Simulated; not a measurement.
**Dielectric function and optical constants of ZrAsPb (model structure)**

What colour and refractive index does ZrAsPb (model structure) have at this level of theory? The cell was made here by substitution or stacking, whether or not such a phase is known. It was built so: All Ge replaced by Pb and Sb replaced by As in the P4/nmm structure of ZrGeSb.

Calculated with an electronic-structure code; DFT, PBE, plane-wave PAW, default files, scalar-relativistic, independent-particle optical response without local fields.

**1. Set-up**

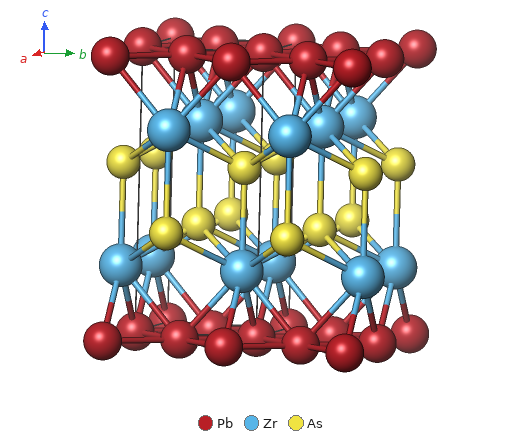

Start, viewed slightly off an axis; lead red, zirconium blue, arsenic yellow. 2×2×1 cells are drawn. Some periodic images of atoms are drawn too.

**2. Relaxation**

The structure was built or cut out here, so it is relaxed before any spectrum is computed.

This step: DFT, PBE, plane-wave PAW, default files, scalar-relativistic, relaxation.

Contents of input.yaml:

```yaml
crystal:
  lattice:
    - [3.86917905, 0.0, 0.0]
    - [0.0, 3.86917905, 0.0]
    - [0.0, 0.0, 8.82358829]
  atoms:
    - { symbol: Pb, position: [0.0, 0.0, 0.0] }
    - { symbol: Pb, position: [0.5, 0.5, 0.0] }
    - { symbol: Zr, position: [0.0, 0.5, 0.75058929] }
    - { symbol: Zr, position: [0.5, 0.0, 0.24941071] }
    - { symbol: As, position: [0.0, 0.5, 0.38832534] }
    - { symbol: As, position: [0.5, 0.0, 0.61167466] }
kpoints:
  mp_grid: { grid: [6, 6, 3] }
scf:
  occupations: { method: fermi_dirac, width: 0.05 }
hamiltonian:
  xc: pbe
  pseudopotentials: { kind: paw }
output:
  forces: true
  stress: true
relax:
  f_tol: 0.02
  max_steps: 50
  cell: {}
```

Command:

```console
> dft run input.yaml --threads 2 --pin off --max-ram 5120MiB --backend cpu --events-out ev --progress --plain --runs-dir out
```

Numbers of over 12 decimals in the logs are rounded to 6 here.

The log of the run:

```text
Engine: dft, aarch64-unknown-linux-gnu
Pseudopotentials: kind: paw
Pseudopotential: Pb, paw, valence charge 14, recommended cutoff 420 eV (normal), Pb.paw
Pseudopotential: Zr, paw, valence charge 12, recommended cutoff 420 eV (normal), Zr.paw
Pseudopotential: As, paw, valence charge 15, recommended cutoff 420 eV (normal), As.paw
Functional definition: PBE
  parameter kappa = 0.804
  parameter beta = 0.066725
  exchange = pbe_x(kappa = kappa, mu = beta*pi^2/3)
  correlation = pbe_c(beta = beta)
Crystal: 6 atoms, lattice volume = 132.094 Å³
Basis set: ecut = 420 eV, 2637 PW (Γ), exchange–correlation on 54×54×120 points (8 copies of the dense FFT grid, shifted against one another)
Bands: 50, of which v1, the nominal top of the filled ones, is band 41 counted from 1 (40 counted from 0)
Symmetry: 16 space group operations
Space group: P4/nmm (ITA 129), of the structure as read, at distance tolerance 5.1e-5 Å
k-points: 20 of 108
Non-local potential: Pb, projectors of the file, l = 0: 2, l = 1: 2, l = 2: 2, l = 3: 2
Non-local potential: Zr, projectors of the file, l = 0: 3, l = 1: 2, l = 2: 2, l = 3: 2
Non-local potential: As, projectors of the file, l = 0: 2, l = 1: 2, l = 2: 3, l = 3: 1
PAW form: soft (Blöchl's): semilocal exchange-correlation on the pseudo side does not see the compensation charge
PAW one-centre angular grid: Pb, 590 points (default); XC on 64 Gauss nodes
PAW one-centre angular grid: Zr, 590 points (default); XC on 64 Gauss nodes
PAW one-centre angular grid: As, 590 points (default); XC on 64 Gauss nodes
Initial density: superposition of atomic densities (neutral atoms: chi_scale 0, normalization atom), corrected by the library's trained network
Initial wavefunctions: pseudopotential atomic-orbital guess
Functional: x = pbe(κ = 0.804, μ = 0.219515), c = pbe(β = 0.066725)
SCF iter   1: F=—  HF=-41892.386225 eV  |F-HF|=—  |Δ(HF+E_count)|=         —  Δρ=3.42e-3  dr2=2.39e-2  ethr=1.77e-3  ⟨swp⟩=7.0  Hψ=4351  notcnv=0  defer=3
preconditioner: auto → Kerker (q_TF=auto, 2.520 Å⁻¹)  [metal: Δε(μ)=0.039 eV  Ē_g=12.536 eV  σ=0.050 eV  W_gap=0.19  n_scr=38 (ndim 8)  ℏωp=21.9 eV  f_vac=0.000  D(μ)=3.08/eV (n_scr^D=16)]
SCF iter   2: F=—  HF=-41892.387338 eV  |F-HF|=—  |Δ(HF+E_count)|=   1.11e-3  Δρ=2.11e-3  dr2=1.09e-2  ethr=2.92e-5  ⟨swp⟩=2.0  Hψ=1442  notcnv=0  defer=28
SCF iter   3: F=—  HF=-41892.387666 eV  |F-HF|=—  |Δ(HF+E_count)|=   3.28e-4  Δρ=3.58e-4  dr2=1.22e-3  ethr=1.33e-5  ⟨swp⟩=2.0  Hψ=1185  notcnv=0  defer=28
SCF iter   4: F=—  HF=-41892.387547 eV  |F-HF|=—  |Δ(HF+E_count)|=   1.19e-4  Δρ=2.11e-4  dr2=1.47e-4  ethr=1.49e-6  ⟨swp⟩=2.0  Hψ=1073  notcnv=0  defer=28
SCF iter   5: F=—  HF=-41892.387556 eV  |F-HF|=—  |Δ(HF+E_count)|=   9.35e-6  Δρ=8.52e-5  dr2=3.79e-5  ethr=1.79e-7  ⟨swp⟩=2.0  Hψ=1746  notcnv=0  defer=28
SCF iter   6: F=—  HF=-41892.387544 eV  |F-HF|=—  |Δ(HF+E_count)|=   1.22e-5  Δρ=3.83e-5  dr2=2.16e-6  ethr=4.62e-8  ⟨swp⟩=2.0  Hψ=1750  notcnv=0  defer=28
SCF iter   7: F=—  HF=-41892.387544 eV  |F-HF|=—  |Δ(HF+E_count)|=   8.71e-8  Δρ=8.00e-6  dr2=1.13e-7  ethr=2.63e-9  ⟨swp⟩=2.0  Hψ=1204  notcnv=0  defer=28
SCF iter   8: F=-41892.387544 eV  HF=-41892.387544 eV  |F-HF|=6.04e-9  |Δ(HF+E_count)|=   6.06e-9  Δρ=2.52e-6  dr2=1.02e-8  ethr=1.22e-10  ⟨swp⟩=4.8  Hψ=3215  notcnv=0
SCF 1 converged in 8 iterations: F = -41892.387544 eV  dr2 = 1.02e-8
  greatest PAW one-centre occupation: 0.999 electrons in one spin orbital (limit 2), on the As atom at site 5 (counted from 0), in its partial waves of l = 2
relax step   1: F+E_penalty+E_count = -41892.38754434 eV  Δ(F+E_penalty+E_count) = +0.000e0 eV  max|allowed force component| = 4.478e0 eV/Å  Δτ_max = 0.0000 Å  P = +10.453 GPa  Ω = 132.094 Å³  (8 SCF iters, dr2 threshold 1.00e-7 eV, accepted)
Crystal: 6 atoms, lattice volume = 137.947 Å³
Basis set: ecut = 420 eV, 2709 PW (Γ), exchange–correlation on 54×54×120 points (8 copies of the dense FFT grid, shifted against one another)
Initial density: handed on by an earlier stage of this run
Initial wavefunctions: those handed on with the density
SCF iter   1: F=—  HF=-41894.358952 eV  |F-HF|=—  |Δ(HF+E_count)|=         —  Δρ=1.79e-2  dr2=3.43e0  ethr=3.10e-3  ⟨swp⟩=8.5  Hψ=4457  notcnv=0  defer=3
preconditioner: auto → Kerker (q_TF=auto, 2.502 Å⁻¹)  [metal: Δε(μ)=0.040 eV  Ē_g=12.171 eV  σ=0.050 eV  W_gap=0.19  n_scr=38 (ndim 8)  ℏωp=21.4 eV  f_vac=0.000  D(μ)=2.62/eV (n_scr^D=16)]
SCF iter   2: F=—  HF=-41894.087352 eV  |F-HF|=—  |Δ(HF+E_count)|=   2.72e-1  Δρ=9.57e-3  dr2=1.39e0  ethr=3.10e-3  ⟨swp⟩=1.9  Hψ=1232  notcnv=0  defer=25
preconditioner: auto → Resta (q_TF=auto, 2.502 Å⁻¹)  ε∞=4.1  [insulator: Δε(μ)=0.135 eV  Ē_g=12.119 eV  σ=0.050 eV  W_gap=0.59  n_scr=38 (ndim 8)  ℏωp=21.4 eV  f_vac=0.000  D(μ)=2.36/eV (n_scr^D=16)  ε∞_Penn≈4.1]
SCF iter   3: F=—  HF=-41893.902570 eV  |F-HF|=—  |Δ(HF+E_count)|=   1.85e-1  Δρ=3.21e-3  dr2=1.57e-2  ethr=1.69e-3  ⟨swp⟩=3.0  Hψ=1351  notcnv=0  defer=42
SCF iter   4: F=—  HF=-41893.889795 eV  |F-HF|=—  |Δ(HF+E_count)|=   1.28e-2  Δρ=1.36e-3  dr2=3.14e-3  ethr=1.92e-5  ⟨swp⟩=2.3  Hψ=2065  notcnv=0  defer=41
SCF iter   5: F=—  HF=-41893.888582 eV  |F-HF|=—  |Δ(HF+E_count)|=   1.21e-3  Δρ=4.78e-4  dr2=3.79e-4  ethr=3.83e-6  ⟨swp⟩=2.0  Hψ=1736  notcnv=0  defer=41
SCF iter   6: F=—  HF=-41893.888556 eV  |F-HF|=—  |Δ(HF+E_count)|=   2.55e-5  Δρ=8.52e-5  dr2=1.15e-5  ethr=4.62e-7  ⟨swp⟩=2.0  Hψ=1211  notcnv=0  defer=41
SCF iter   7: F=-41893.888560 eV  HF=-41893.888560 eV  |F-HF|=1.08e-7  |Δ(HF+E_count)|=   3.30e-6  Δρ=1.94e-5  dr2=5.44e-7  ethr=7.32e-10  ⟨swp⟩=4.1  Hψ=4584  notcnv=0
SCF 2 converged in 7 iterations: F = -41893.888560 eV  dr2 = 5.44e-7
relax step   2: F+E_penalty+E_count = -41893.88855966 eV  Δ(F+E_penalty+E_count) = -1.501e0 eV  max|allowed force component| = 1.910e0 eV/Å  Δτ_max = 0.1970 Å  P = +2.590 GPa  Ω = 137.947 Å³  energy of the carried Pulay correction = -9.014e-4 eV  (7 SCF iters, dr2 threshold 6.00e-7 eV, accepted)
Crystal: 6 atoms, lattice volume = 137.112 Å³
Basis set: ecut = 420 eV, 2701 PW (Γ), exchange–correlation on 54×54×120 points (8 copies of the dense FFT grid, shifted against one another)
iter 1 solved again at ethr=2.18e-3 eV; its pass at ethr=3.10e-3 eV (dr2=1.79e0 eV) is discarded
SCF iter   1: F=—  HF=-41894.797555 eV  |F-HF|=—  |Δ(HF+E_count)|=         —  Δρ=1.47e-2  dr2=1.79e0  ethr=2.18e-3  ⟨swp⟩=1.3  Hψ=5628  notcnv=0
preconditioner: auto → Kerker (q_TF=auto, 2.504 Å⁻¹)  [metal: Δε(μ)=0.032 eV  Ē_g=11.985 eV  σ=0.050 eV  W_gap=0.16  n_scr=38 (ndim 8)  ℏωp=21.5 eV  f_vac=0.000  D(μ)=2.82/eV (n_scr^D=16)]
[...]
SCF 3 converged in 8 iterations: F = -41894.511365 eV  dr2 = 3.00e-7
relax step   3: F+E_penalty+E_count = -41894.51136544 eV  Δ(F+E_penalty+E_count) = -6.228e-1 eV  max|allowed force component| = 6.586e-1 eV/Å  Δτ_max = 0.1771 Å  P = +2.291 GPa  Ω = 137.112 Å³  energy of the carried Pulay correction = -7.752e-4 eV  (8 SCF iters, dr2 threshold 6.00e-7 eV, accepted)
[... from here on, the SCF cycles and remarks between the steps are left out ...]
relax step   4: F+E_penalty+E_count = -41894.60619731 eV  Δ(F+E_penalty+E_count) = -9.483e-2 eV  max|allowed force component| = 3.605e-1 eV/Å  Δτ_max = 0.0670 Å  P = +0.866 GPa  Ω = 139.508 Å³  energy of the carried Pulay correction = -1.135e-3 eV  (8 SCF iters, dr2 threshold 6.00e-7 eV, accepted)
relax step   5: F+E_penalty+E_count = -41894.65176772 eV  Δ(F+E_penalty+E_count) = -4.557e-2 eV  max|allowed force component| = 6.468e-2 eV/Å  Δτ_max = 0.1000 Å  P = +0.751 GPa  Ω = 140.765 Å³  energy of the carried Pulay correction = -1.322e-3 eV  (8 SCF iters, dr2 threshold 6.00e-7 eV, accepted)
relax step   6: F+E_penalty+E_count = -41894.67044220 eV  Δ(F+E_penalty+E_count) = -1.867e-2 eV  max|allowed force component| = 1.348e-1 eV/Å  Δτ_max = 0.0480 Å  P = -0.219 GPa  Ω = 142.757 Å³  energy of the carried Pulay correction = -1.614e-3 eV  (8 SCF iters, dr2 threshold 6.00e-7 eV, accepted)
relax step   7: F+E_penalty+E_count = -41894.72985368 eV  Δ(F+E_penalty+E_count) = -5.941e-2 eV  max|allowed force component| = 4.050e-2 eV/Å  Δτ_max = 0.1940 Å  P = -1.369 GPa  Ω = 146.110 Å³  energy of the carried Pulay correction = -2.095e-3 eV  (8 SCF iters, dr2 threshold 6.00e-7 eV, accepted)
relax step   8: F+E_penalty+E_count = -41894.72983269 eV  Δ(F+E_penalty+E_count) = +2.099e-5 eV  max|allowed force component| = 2.339e-1 eV/Å  Δτ_max = 0.0731 Å  P = -0.360 GPa  Ω = 143.825 Å³  energy of the carried Pulay correction = -1.768e-3 eV  (6 SCF iters, dr2 threshold 6.00e-7 eV, rejected (line search))
relax step   9: F+E_penalty+E_count = -41894.74692343 eV  Δ(F+E_penalty+E_count) = -1.707e-2 eV  max|allowed force component| = 3.989e-2 eV/Å  Δτ_max = 0.0209 Å  P = -0.297 GPa  Ω = 144.274 Å³  energy of the carried Pulay correction = -1.833e-3 eV  (9 SCF iters, accepted)
relax step  10: F+E_penalty+E_count = -41894.74950779 eV  Δ(F+E_penalty+E_count) = -2.584e-3 eV  max|allowed force component| = 5.736e-2 eV/Å  Δτ_max = 0.0160 Å  P = +0.102 GPa  Ω = 143.625 Å³  energy of the carried Pulay correction = -1.739e-3 eV  (6 SCF iters, dr2 threshold 6.00e-7 eV, accepted)
relax step  11: F+E_penalty+E_count = -41894.75037100 eV  Δ(F+E_penalty+E_count) = -8.632e-4 eV  max|allowed force component| = 1.670e-2 eV/Å  Δτ_max = 0.0131 Å  P = +0.136 GPa  Ω = 143.878 Å³  energy of the carried Pulay correction = -1.776e-3 eV  (6 SCF iters, dr2 threshold 2.06e-7 eV, accepted)
relax step  12: F+E_penalty+E_count = -41894.75047111 eV  Δ(F+E_penalty+E_count) = -1.001e-4 eV  max|allowed force component| = 3.637e-3 eV/Å  Δτ_max = 0.0021 Å  P = -0.007 GPa  Ω = 144.173 Å³  energy of the carried Pulay correction = -1.818e-3 eV  (6 SCF iters, dr2 threshold 9.04e-8 eV, accepted)
Basis set: ecut = 420 eV, 2805 PW (Γ), exchange–correlation on 60×60×120 points (8 copies of the dense FFT grid, shifted against one another)
Initial wavefunctions: pseudopotential atomic-orbital guess (no wavefunctions were taken with the density)
iter 1 solved again at ethr=1.76e-8 eV; its pass at ethr=3.10e-3 eV (dr2=1.45e-5 eV) is discarded
SCF iter   1: F=—  HF=-41894.753254 eV  |F-HF|=—  |Δ(HF+E_count)|=         —  Δρ=1.42e-4  dr2=3.67e-6  ethr=1.76e-8  ⟨swp⟩=4.2  Hψ=7258  notcnv=0
preconditioner: auto → Kerker (q_TF=auto, 2.483 Å⁻¹)  [metal: Δε(μ)=0.115 eV  Ē_g=11.862 eV  σ=0.050 eV  W_gap=0.46  n_scr=38 (ndim 8)  ℏωp=21.0 eV  f_vac=0.000  D(μ)=2.09/eV (n_scr^D=8)]
SCF iter   2: F=—  HF=-41894.753308 eV  |F-HF|=—  |Δ(HF+E_count)|=   5.40e-5  Δρ=7.54e-5  dr2=1.03e-6  ethr=4.48e-9  ⟨swp⟩=3.0  Hψ=1832  notcnv=0
SCF iter   3: F=—  HF=-41894.753318 eV  |F-HF|=—  |Δ(HF+E_count)|=   1.07e-5  Δρ=9.48e-6  dr2=3.20e-8  ethr=1.26e-9  ⟨swp⟩=2.1  Hψ=1549  notcnv=0
SCF iter   4: F=—  HF=-41894.753318 eV  |F-HF|=—  |Δ(HF+E_count)|=   8.10e-8  Δρ=2.44e-6  dr2=4.91e-9  ethr=3.90e-11  ⟨swp⟩=2.0  Hψ=1779  notcnv=0
SCF iter   5: F=—  HF=-41894.753318 eV  |F-HF|=—  |Δ(HF+E_count)|=  8.73e-11  Δρ=5.23e-7  dr2=4.81e-10  ethr=5.99e-12  ⟨swp⟩=2.0  Hψ=1776  notcnv=0
SCF iter   6: F=-41894.753318 eV  HF=-41894.753318 eV  |F-HF|=1.46e-11  |Δ(HF+E_count)|=  7.28e-12  Δρ=1.04e-7  dr2=3.79e-11  ethr=1.00e-12  ⟨swp⟩=5.0  Hψ=3752  notcnv=0
SCF 13 converged in 6 iterations: F = -41894.753318 eV  dr2 = 3.79e-11
relax step  13: F+E_penalty+E_count = -41894.75331838 eV  Δ(F+E_penalty+E_count) = -2.847e-3 eV  max|allowed force component| = 3.708e-3 eV/Å  Δτ_max = 0.0000 Å  P = +0.009 GPa  Ω = 144.173 Å³  stress off target by 2.67e-2 GPa  SCF on the basis re-selected at this cell (its energy is not comparable with the rows above)  (6 SCF iters)
basis re-selected at this cell: Δ(F+E_penalty+E_count) = -2.847e-3 eV, ΔP = +0.016 GPa vs the last step (what re-selecting the basis moved, of the pressure what is left beyond the Pulay correction that the steps carried, after the strain that the cell walked since its last selection, with what the two solves' SCF thresholds leave and, on support functions, any second-order correction that the steps lacked; it is no measure of the basis error at this ecutwfc). The dense FFT grid was sized anew with the basis: this SCF ran on 30×30×60 points, the steps before it on 27×27×60, so part of this shift can come from that change (see relax.cell in the input reference). [rest of the remark cut]
SCF converged after 6 iterations
Free energy (F): -41894.753318 eV
Harris-Foulkes:  -41894.753318 eV  (|F-HF|=1.46e-11)
Internal energy: -41894.735151 eV  (E = F + TS)
E sigma→0 (E₀):  -41894.744235 eV
Entropy (-TS):   -0.018167 eV (-3.028 meV/atom)
Fermi energy:    12.662861 eV
--- Per-component energies (eV) ---
  E_band       = -674.832968
  E_kinetic    = 1451.205142
  E_local      = -6628.228095  (includes V_loc(G=0)·N_el)
  E_nonlocal   = -481.133168
  E_hartree    = 3080.945676
  E_xc         = -923.402995
  E_vxc        = -805.966477  (∫ρ·V_xc dr)
  E_paw        = -30393.395276  (= ΣΔE_a)
  E_vpaw       = -372.601805  (= ΣTr[D̂ρ^β])
  E_aug_tail   = 0.000160  (compensation charges beyond the density's cutoff)
  E_ewald      = -8000.726595
  E_smearing   = -0.018167  (= −TS)
  E_closure    = 0.000000  (closes the sum)
  Σ components = -41894.753318   (vs F -41894.753318, Δ=0.00e0)
--- Forces (eV/Å), atoms counted from 1 ---
  atom   1  Pb     0.00000000     0.00000000     0.00000000
  atom   2  Pb     0.00000000     0.00000000     0.00000000
  atom   3  Zr     0.00000000     0.00000000    -0.00370769
  atom   4  Zr     0.00000000     0.00000000     0.00370769
  atom   5  As     0.00000000     0.00000000    -0.00325736
  atom   6  As     0.00000000     0.00000000     0.00325736
  max |Σ_I F_I| component: 4.34e-19 eV/Å
--- Stress (GPa, compression-positive) ---
        0.026387       0.000000       0.000000
        0.000000       0.026387       0.000000
        0.000000       0.000000      -0.026715
  P = ⅓ Tr σ = 0.0087 GPa (0.087 kbar)
--- Relaxed structure (12 steps of the walk, 11 accepted, 1 SCFs on fresh bases) ---
  F+E_penalty+E_count = -41894.75331838 eV   max|allowed force component| = 3.708e-3 eV/Å   (the final SCF, on the basis selected at the relaxed cell)
  cell:  # Å, volume = 144.1733 Å³
    - [4.114996, 0, 0.0]
    - [0, 4.114996, 0.0]
    - [0.0, 0.0, 8.514241]
  atoms:
    - { symbol: Pb, position: [0, 0, -5.201726379342776e-19] }
    - { symbol: Pb, position: [0.5, 0.5, -5.201726379342778e-19] }
    - { symbol: Zr, position: [0, 0.5, 0.659970] }
    - { symbol: Zr, position: [0.5, 0, 0.340030] }
    - { symbol: As, position: [0, 0.5, 0.350498] }
    - { symbol: As, position: [0.5, 0, 0.649502] }
```

Wall time 47 s (2 threads of Arm Neoverse V2, shared host); peak memory 0.51 GiB.

Step by step:

```
step  energy less that of the first step (eV)  largest force component (eV/Å)  pressure (GPa)  volume (Å³)
   1                                   0.0000                          4.4784           10.45       132.09
   2                                  -1.5010                          1.9099            2.59       137.95
   3                                  -2.1238                          0.6586            2.29       137.11
   4                                  -2.2187                          0.3605            0.87       139.51
   5                                  -2.2642                          0.0647            0.75       140.76
   6                                  -2.2829                          0.1348           -0.22       142.76
   7                                  -2.3423                          0.0405           -1.37       146.11
   8                                  -2.3423                          0.2339           -0.36       143.82
   9                                  -2.3594                          0.0399           -0.30       144.27
  10                                  -2.3620                          0.0574            0.10       143.63
  11                                  -2.3628                          0.0167            0.14       143.88
  12                                  -2.3629                          0.0036           -0.01       144.17
 13*                                  -2.3658                          0.0037            0.01       144.17
```

Relaxation steps marked * repeat the geometry before them on a plane-wave basis chosen anew for their cell, so energy and pressure can jump there. Relaxation step 8 was tried and not accepted.

The run keeps the 16 symmetry operations that it works with, so distortions that break them were not tested.

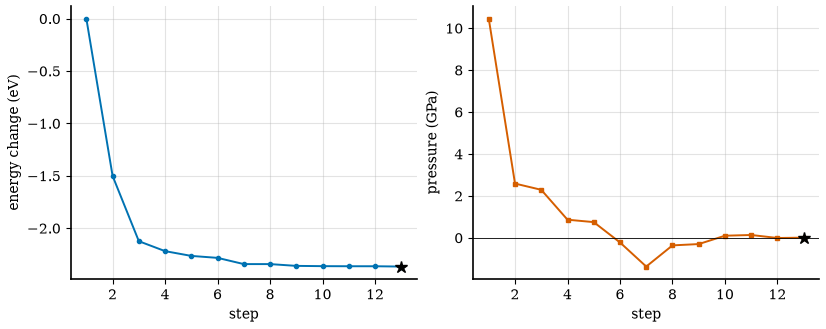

Energy and pressure along the relaxation. Stars mark steps on a basis chosen anew.

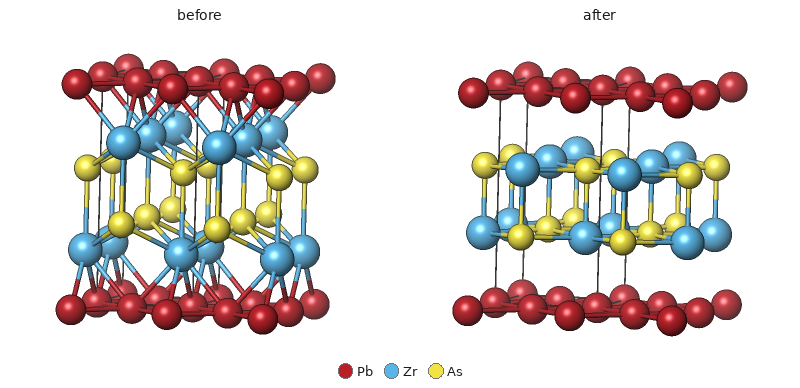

Before and after, at one scale.

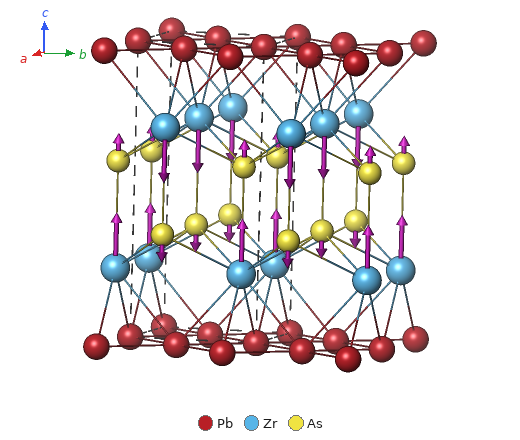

Displacements in the relaxation, exaggerated, measured against the changing cell; the longest in the cell stands for 0.77 Å. 2×2×1 cells are drawn. Some periodic images of atoms are drawn too.

```
conventional cell, symmetrised  before  after  change
                         a (Å)   3.869  4.115  +6.4 %
                         b (Å)   3.869  4.115  +6.4 %
                         c (Å)   8.824  8.514  -3.5 %
              volume (Å³/atom)   22.02  24.03  +9.1 %
```

The atoms that moved most (Å, as changes of fractional coordinates times the final cell):

| atom | dx | dy | dz | length |
| --- | --- | --- | --- | --- |
| Zr4 | 0.000 | 0.000 | 0.772 | 0.772 |
| Zr3 | 0.000 | 0.000 | -0.772 | 0.772 |
| As6 | 0.000 | 0.000 | 0.322 | 0.322 |
| As5 | 0.000 | 0.000 | -0.322 | 0.322 |

The relaxed structure:

```xyz
6
Lattice="4.1150 0.0000 0.0000 0.0000 4.1150 0.0000 0.0000 0.0000 8.5142" Properties=species:S:1:pos:R:3 pbc="T T T"
Pb    0.0000    0.0000    0.0000
Pb    2.0575    2.0575    0.0000
Zr    0.0000    2.0575    5.6191
Zr    2.0575    0.0000    2.8951
As    0.0000    2.0575    2.9842
As    2.0575    0.0000    5.5300
```

The relaxation ends with a largest force component of 0.0037 eV/Å and a pressure of 0.01 GPa.

(Part 1 of 2 ends here.)

[Logs are printed without paths, hosts, clocks, repeated set-up lines and the standing remarks that a program may print on its own settings, such as how far it seeks lower states.]

[Hosts, paths, dates, database ids (printed as entryN), source tags and the programs' standing remarks are cut or masked in the printed files.]
